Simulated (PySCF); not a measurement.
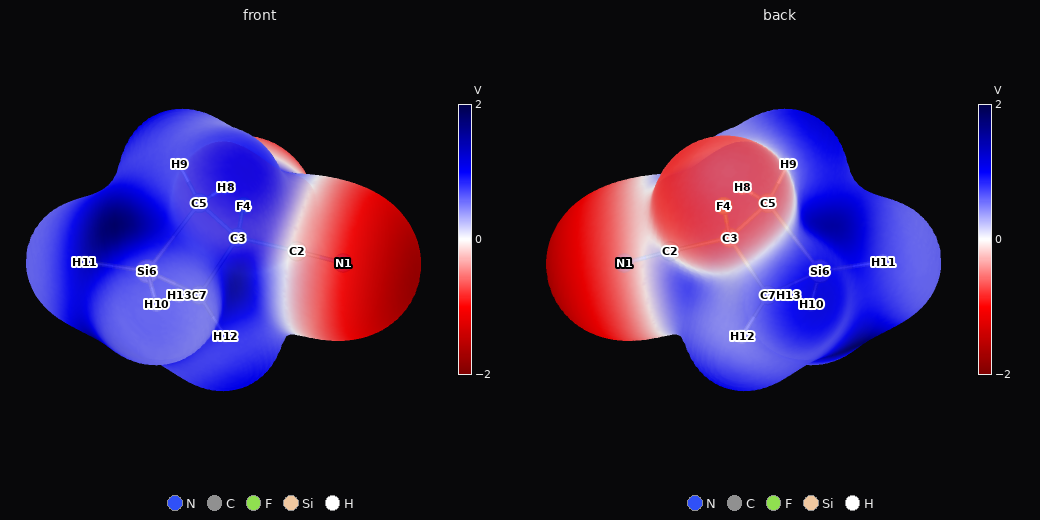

Figure 1: C$_{4}$H$_{6}$FNSi (SMILES N#CC1(F)C[SiH2]C1). The electrostatic potential painted on the density surface at 0.002 e/bohr³, seen from the front and from behind; red is negative and blue positive.

Geometry: GFN2-xTB.

Level of theory: PBE0/pcSseg-1, SCF density, gas phase, non-relativistic in PySCF 2.14.0.

The calculation's input:

```
{"job": {"xc": "PBE0", "basis": "pcSseg-1", "kind": "nmr", "pop": true}, "charge": 0, "multiplicity": 1}
N     -2.887628    -0.061996    -0.878760
C     -1.933364    -0.169031    -0.258831
C     -0.694945    -0.282530     0.481083
F     -0.969372    -0.805127     1.736318
C      0.044023     1.069984     0.571688
Si     1.438542     0.418927    -0.569466
C      0.349235    -1.129885    -0.277326
H     -0.560116     1.910912     0.237494
H      0.334091     1.260526     1.603193
H      1.396625     0.939255    -1.931706
H      2.774633     0.379172     0.014116
H     -0.065760    -1.651498    -1.137287
H      0.769647    -1.878222     0.391756
```

Run with:

```sh
OMP_NUM_THREADS=1 python ens_run.py task.json out
```

### Describe the electrostatic potential map.

The most negative region (about −1.7 V) lies over N1, the most positive (about +1.8 V) over Si6. N1 is a likely acceptor of a hydrogen bond.

### What dipole moment does the calculation give?

Its dipole moment is 4.12 D.

Timing: the PBE0/pcSseg-1 NMR shielding run behind this (13 atoms in its input) took 35 s of wall time on one thread of Intel Xeon Platinum 8259CL, with a peak memory of 0.74 GiB. The host was shared with other jobs, which can slow a run.
